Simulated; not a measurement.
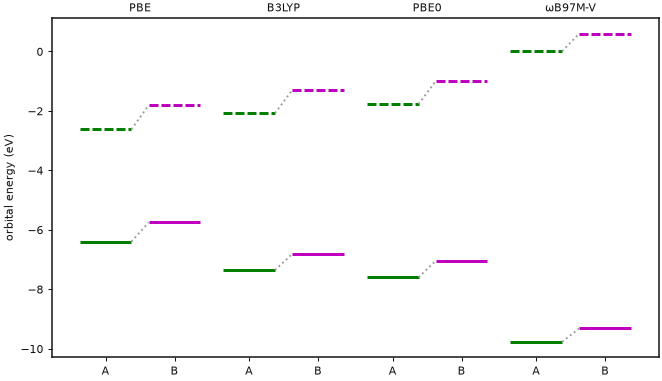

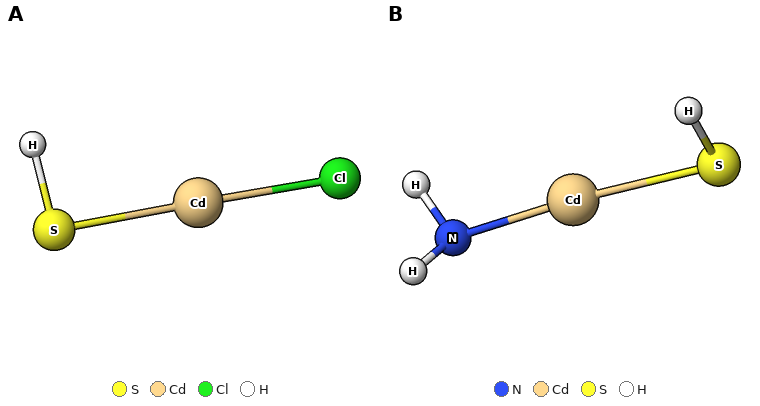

One change: A, CdHSCl (SMILES [SH][Cd][Cl]), becomes B, CdNH₃S (SMILES [NH2][Cd][SH]). Cl on Cd is replaced by NH₂. HOMO (solid) and LUMO (dashed) computed in def2-TZVPP at PBE0-D4/def2-TZVP geometries, both minima by their frequencies, gas phase. Empty levels above zero depend strongly on the basis.

> What does the change do to HOMO and LUMO?

PBE: the HOMO rises by 0.65 eV, the LUMO rises by 0.82 eV, and the separation goes from 3.78 to 3.95 eV. B3LYP: the HOMO rises by 0.54 eV, the LUMO rises by 0.77 eV, and the separation goes from 5.28 to 5.51 eV. PBE0: the HOMO rises by 0.55 eV, the LUMO rises by 0.77 eV, and the separation goes from 5.83 to 6.05 eV. ωB97M-V: the HOMO rises by 0.45 eV, the LUMO rises by 0.59 eV, and the separation goes from 9.78 to 9.92 eV.

> Do the functionals agree on the effect?

They agree on the direction for both levels; the HOMO shift lies between 0.45 and 0.65 eV and the LUMO shift between 0.59 and 0.82 eV, while the separations themselves differ by up to 6.0 eV between functionals.

Note: core potentials past krypton.
